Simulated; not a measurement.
# States layer by layer in Se/Pt(100)

The density of states of Se/Pt(100), projected onto the atoms of each layer (PBE, 6 × 6 k-points in the plane). Symbols along the top name the layers, the dashed line is the Fermi level. The brightest or darkest 1 % of values share one colour.

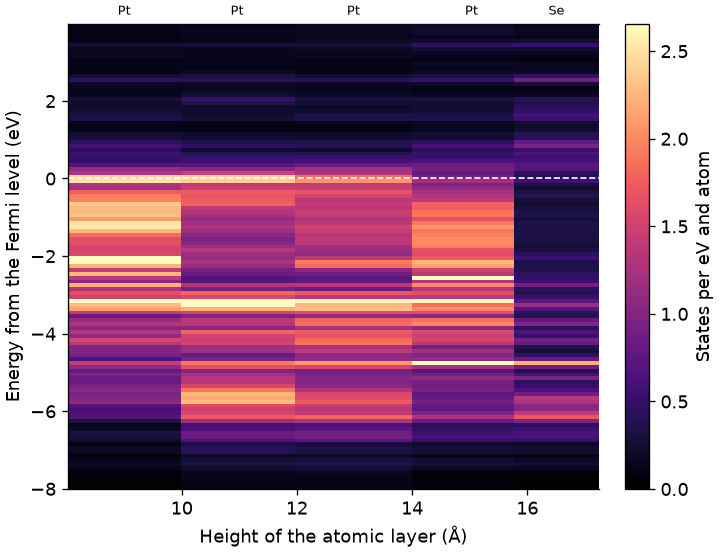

Within 1 eV of the Fermi level the Pt layer at 9.0 Å has the most states, 1.42 per eV and atom, and the Se layer at 16.5 Å (one atom a cell, where full layers have four) the fewest, 0.48. There is one Se atom to 30.7 Å² of surface. Se sits on the upper face alone, in hollows; whether it would rather sit elsewhere isn't told here. The lower face is bare. Spin–orbit coupling is left out.

Values given without a source come from calculations.

Cost of the run (relaxation of atoms and DOS, PBE, Pt16Se, 17 atoms, k-mesh 6×6×1, cutoff 420 eV): 3.4 min of wall time on 4 threads of Arm Neoverse V1, shared host.
